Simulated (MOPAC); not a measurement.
# CH6F2Si2 (SMILES C[SiH2][SiH](F)F) at AM1

What is the vertical ionisation energy of CH6F2Si2 at AM1? 

The calculation is run with MOPAC 23.2.5.

1 further run of the same task is left out (set aside as unsound or not needed).

### Step 1. The system as given

CH6F2Si2 has 11 atoms, charge 0, and is taken as a singlet. SMILES: `C[SiH2][SiH](F)F`. Geometry: optimised at AM1. This is one conformer, not always the lowest.

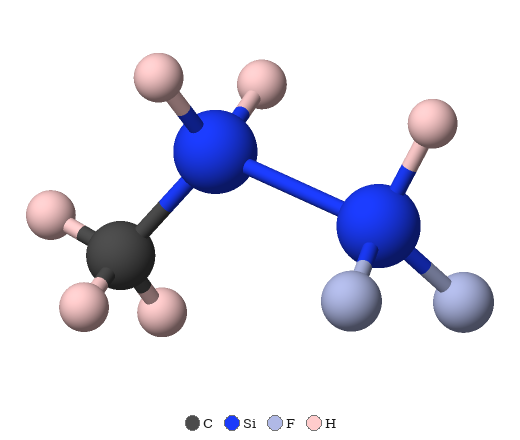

The structure, seen from a chosen angle (carbon dark grey, silicon blue, fluorine light blue, hydrogen pink).

### Step 2. Vibrational wavenumbers at AM1

Contents of ch6f2si2.mop:

```
AM1 FORCE THERMO(200,600,200) THREADS=1 AUX(PRECISION=6)
CH6F2Si2

C -1.064946 1 1.247765 1 0.890519 1
Si 0.414875 1 0.195098 1 0.824186 1
Si 0.655546 1 -1.190203 1 -1.245528 1
F -0.545170 1 -2.230073 1 -1.555535 1
F 0.810699 1 -0.377660 1 -2.636536 1
H -2.004262 1 0.651005 1 0.843583 1
H -1.088189 1 1.826537 1 1.843514 1
H -1.090960 1 1.984882 1 0.055889 1
H 0.428719 1 -0.761738 1 1.939641 1
H 1.639106 1 1.004861 1 0.898888 1
H 1.882982 1 -1.914837 1 -0.948220 1
```

Command:

```
$ mopac ch6f2si2.mop
```

ch6f2si2.out:

```text
MOPAC v23.2.5
AM1 CALCULATION RESULTS
[...]
           Empirical Formula: C H6 Si2 F2  =    11 atoms
      MOLECULAR POINT GROUP   :   C1
[...]
 DIPOLE           X         Y         Z       TOTAL
 POINT-CHG.     1.026    -0.932    -0.038     1.386
 HYBRID        -0.829    -0.086     0.009     0.833
 SUM            0.197    -1.017    -0.028     1.037
          GRADIENT NORM =   0.03817
[...]
          ZERO POINT ENERGY      42.577 KCAL/MOL
[...]
 FREQUENCY            22.38         C  1 -- Si 2         +28.7% (999.0%)      0.0%
[...]
 FREQUENCY           106.85         C  1 -- H  6         +33.4% (567.8%)      2.3%
[...]
 FREQUENCY          2224.60         Si 2 -- H  9         +52.0% ( 71.7%)     98.6%
[...]
 FREQUENCY          3063.42         C  1 -- H  7         +68.5% ( 85.2%)     99.3%
[...]
 FREQUENCY          3072.16         C  1 -- H  6         +49.2% ( 72.2%)     97.4%
[...]
 FREQUENCY          3171.09         C  1 -- H  8         +35.2% ( 57.0%)     97.2%
[...]
   TEMP. (K)   PARTITION FUNCTION   H.O.F.    ENTHALPY  HEAT CAPACITY ENTROPY
                                   KCAL/MOL   CAL/MOLE    CAL/K/MOL  CAL/K/MOL
 298.00  VIB.     0.3950D+03                  3472.8536    21.6558    23.5353
         ROT.     0.2783D+06                   888.2803     2.9808    27.8936
         INT.     0.1100D+09                  4361.1339    24.6367    51.4288
         TRA.     0.1149D+28                  1480.4672     4.9680    40.0596
         TOT.                     -176.856    5841.6011    29.6047    91.4884
 200.00  VIB.     0.5488D+02                  1638.3560    15.5993    16.1508
         ROT.     0.1530D+06                   596.1613     2.9808    26.7049
[...]
           FORCE CONSTANT IN CARTESIAN COORDINATES (Millidynes/A)
    ATOM   CHEMICAL       X               Y               Z
   NUMBER   SYMBOL  FORCE CONSTANT  FORCE CONSTANT  FORCE CONSTANT
      1       C        5.048182        7.301286        7.410990
      2      Si        3.714129        3.168760        4.288550
      3      Si        4.250428        7.672622       10.886277
      4       F        0.711054        3.356065        5.279878
      5       F        0.559735        3.143631        5.643750
      6       H        1.283068        1.632442        3.734678
      7       H        1.187012        4.775189        0.642638
      8       H        1.281349        1.639022        3.729499
      9       H        0.573753        0.719683        1.950396
     10       H        0.574241        0.720976        1.946961
[...]
 * JOB ENDED NORMALLY *
[...]
```

Wall time 0.26 s (1 thread of AMD EPYC 7R43 (Zen 3), shared host).

### Step 3. The doublet cation: a single-point energy at AM1

Contents of job.mop:

```
AM1 DISP UHF CHARGE=1 1SCF THREADS=1 AUX(PRECISION=6)
CH6F2Si2, AM1

C     -1.064946 1     1.247765 1     0.890519 1
Si     0.414875 1     0.195098 1     0.824186 1
Si     0.655546 1    -1.190203 1    -1.245528 1
F     -0.545170 1    -2.230073 1    -1.555535 1
F      0.810699 1    -0.377660 1    -2.636536 1
H     -2.004262 1     0.651005 1     0.843583 1
H     -1.088189 1     1.826537 1     1.843514 1
H     -1.090960 1     1.984882 1     0.055889 1
H      0.428719 1    -0.761738 1     1.939641 1
H      1.639106 1     1.004861 1     0.898888 1
H      1.882982 1    -1.914837 1    -0.948220 1
```

Command:

```
$ mopac job.mop
```

job.out, shortened:

```text
MOPAC v23.2.5
AM1 CALCULATION RESULTS
[...]
           Empirical Formula: C H6 Si2 F2  =    11 atoms
      MOLECULAR POINT GROUP   :   C1
[...]
     SCF FIELD WAS ACHIEVED
[...]
                              SUM =         43.81673 KCAL/MOL = FINAL HEAT OF FORMATION
          TOTAL ENERGY            =      -1341.88433 EV
          ELECTRONIC ENERGY       =      -3449.52898 EV
          CORE-CORE REPULSION     =       2107.64465 EV
          COSMO AREA              =        143.34 SQUARE ANGSTROMS
          COSMO VOLUME            =        138.93 CUBIC ANGSTROMS
          IONIZATION POTENTIAL    =         15.662907 EV
          ALPHA SOMO LUMO (EV)    =        -15.663 -7.851
          BETA  SOMO LUMO (EV)    =        -16.811 -9.322
          NO. OF ALPHA ELECTRONS  =         16
          NO. OF BETA  ELECTRONS  =         15
          MOLECULAR WEIGHT        =        112.2262         POINT GROUP:  C1
[...]
                             CARTESIAN COORDINATES
   1    C       -1.064946000     1.247765000     0.890519000
[...]
              NET ATOMIC CHARGES AND DIPOLE CONTRIBUTIONS
  ATOM NO.   TYPE          CHARGE      No. of ELECS.   s-Pop       p-Pop
    1          C          -0.528323        4.5283     1.26221     3.26611
    2         Si           0.597770        3.4022     0.95990     2.44233
    3         Si           1.492220        2.5078     0.83657     1.67121
    4          F          -0.359668        7.3597     1.88216     5.47751
    5          F          -0.359613        7.3596     1.88216     5.47745
    6          H           0.132280        0.8677     0.86772
    7          H           0.185376        0.8146     0.81462
    8          H           0.132187        0.8678     0.86781
    9          H          -0.073080        1.0731     1.07308
   10          H          -0.072939        1.0729     1.07294
   11          H          -0.146209        1.1462     1.14621
 DIPOLE           X         Y         Z       TOTAL
 POINT-CHG.     2.206     0.483     3.561     4.217
 HYBRID        -0.920     0.448    -0.350     1.081
 SUM            1.287     0.931     3.211     3.582
[...]
                    (S**2)  =    0.763678
[...]
 * JOB ENDED NORMALLY *
[...]
```

It took 0.06 s on 1 thread of AMD EPYC 7R43 (Zen 3), shared host.

### Step 4. Outcome

At AM1:

| quantity | value |
| --- | --- |
| run 2, AM1: heat of formation | -176.9 kcal/mol |
| run 2, AM1: lowest harmonic wavenumber | 22 cm⁻¹ |
| run 2, AM1: highest harmonic wavenumber | 3171 cm⁻¹ |
| run 2, AM1: zero-point energy | 178.1 kJ/mol |
| doublet cation: total energy | -49.31334 Eh |
| doublet cation: HOMO energy (over α and β) | -15.66 eV |
| doublet cation: LUMO energy (over α and β) | -9.32 eV |
| doublet cation: heat of formation | 43.8 kcal/mol |
| doublet cation: ⟨S²⟩ | 0.764 |
| vertical ionisation energy (to the doublet cation) | 9.569 eV |

What this shows: The vertical ionisation energy comes to 9.57 eV (221 kcal/mol). All 27 modes (run 2, AM1) are real, though the softest (22 cm⁻¹) is within numerical noise.
